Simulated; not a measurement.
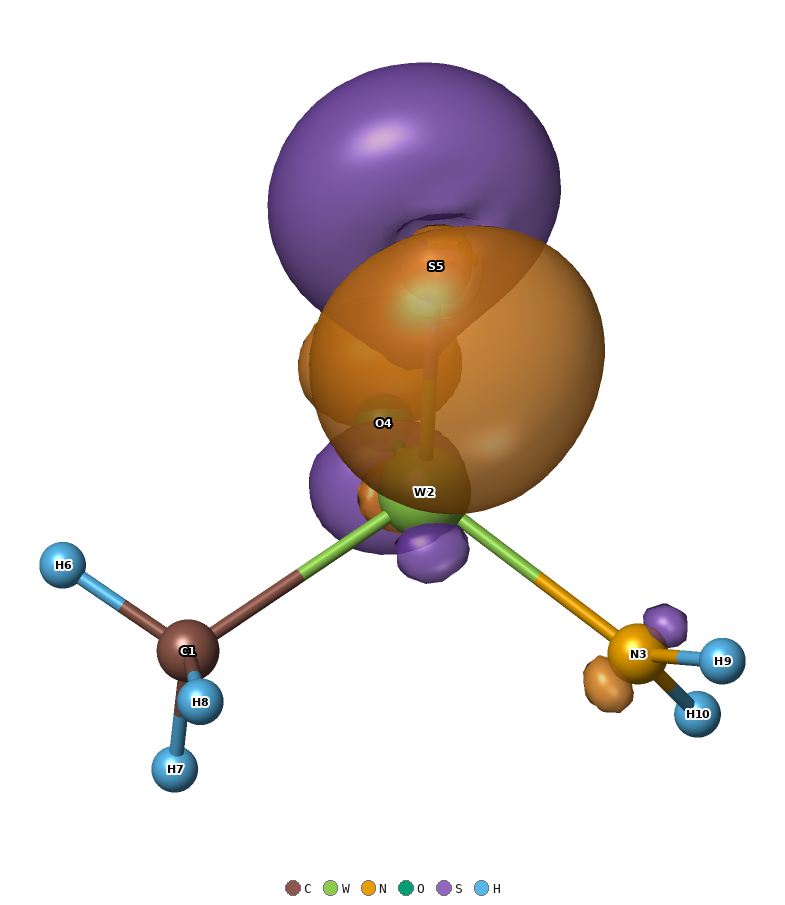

*CH5NOSW. The HOMO at ±0.15 Å⁻³ᐟ² (orange and purple are the two phases), seen across its widest extent.*

Geometry: PBE0-D4/def2-TZVP; core potentials replace the inner electrons of W.

All numbers below come from an electronic-structure code, RKS PBE0-D4/def2-TZVPP.

```
atom    x (Å)    y (Å)    z (Å)
   C  -1.5216  -0.2323   0.2389
   W   0.3149   0.3633  -0.6139
   N   1.7208  -0.3186   0.5147
   O   0.3365  -0.3662  -2.1481
   S   0.2699   2.5010  -0.6825
   H  -2.3508   0.1106  -0.3847
   H  -1.5593  -1.3239   0.3033
   H  -1.6351   0.1943   1.2385
   H   2.1765   0.2249   1.2343
   H   2.2483  -1.1531   0.2994
```

> What is the character of this orbital?

By Hirshfeld shares it lies mainly on S5 (about 70 %), O4 (about 15 %) and W2 (about 10 %); largely a lone pair of S5. Its energy is −7.39 eV.

Run time: a run of the PBE0-D4/def2-TZVPP single point behind this (10 atoms in its input) took 3 s of wall time on 4 threads of Arm Neoverse V2. The host was shared, and the program was a development build.
